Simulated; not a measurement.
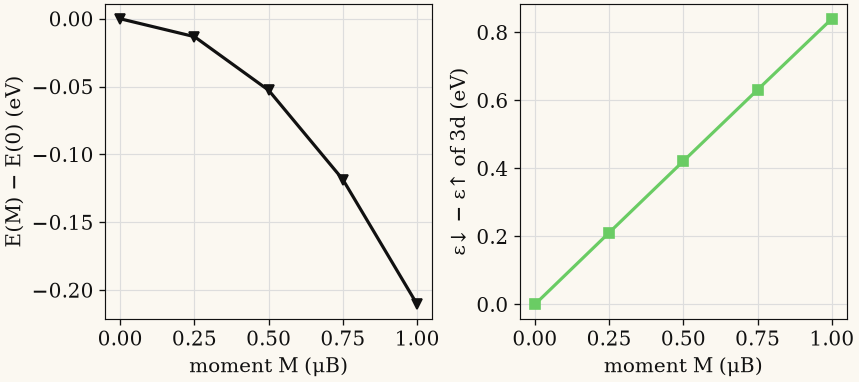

For Sc⁺ in [Ar] 3d1 4s1, the spin moment of the 3d shell is fixed at a series of values. Computed with the in-house radial solver: non-relativistic Kohn-Sham, TPSS, spin-polarised, spherical densities, point nucleus. The plot shows the energy and the exchange splitting.

Describe both curves.

Answer. The energy falls with the moment, to −0.211 eV at M = 1 μB, the largest moment run; with one electron or hole in the shell the exact energy would hardly depend on M, so most of the fall is the functional's fractional-spin error. A fit E = −I M²/4 gives an exchange integral I of about 0.84 eV, and the exchange splitting grows nearly in proportion to M, to 0.840 eV (0.84 eV per μB).

Time and hardware: 5 timed runs behind this needed 0.16 s of wall time each, on one thread (processor not recorded).
